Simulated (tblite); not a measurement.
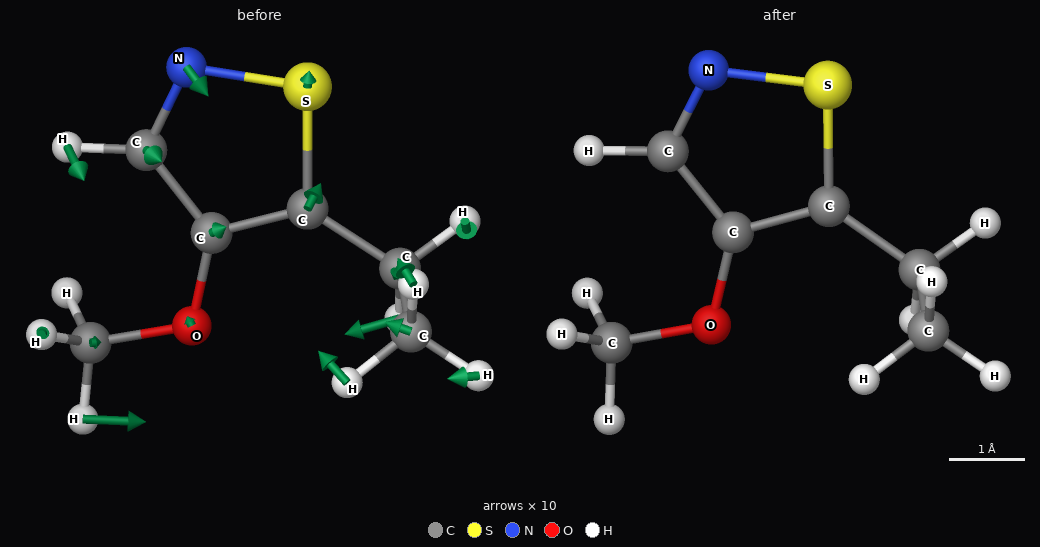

The structure of C$_{6}$H$_{9}$NOS before (left) and after (right) a relaxation, at one scale. The green arrows give the displacements, 10 times their true length.

A ball-and-stick model, seen at a tilt.

Computed with tblite 0.8.0, GFN2-xTB geometry optimisation, gas phase. 

### Summarise the run.

Over 38 geometry steps the energy falls by 9.61 kJ/mol. An H atom moves most after the best rigid fit: 0.086 Å. Largest moves by element: H 0.086 Å, N 0.051 Å, C 0.044 Å, S 0.024 Å, O 0.014 Å. Near-neighbour distances that change, for instance: N–S 1.663 → 1.627 Å, C–N 1.331 → 1.308 Å, C–C 1.430 → 1.413 Å, C–O 1.424 → 1.408 Å. Among the angles between lasting bonds that change: O–C–H 108.7° → 105.8°, S–N–C 108.5° → 111.2°, C–C–C 130.5° → 127.9°.
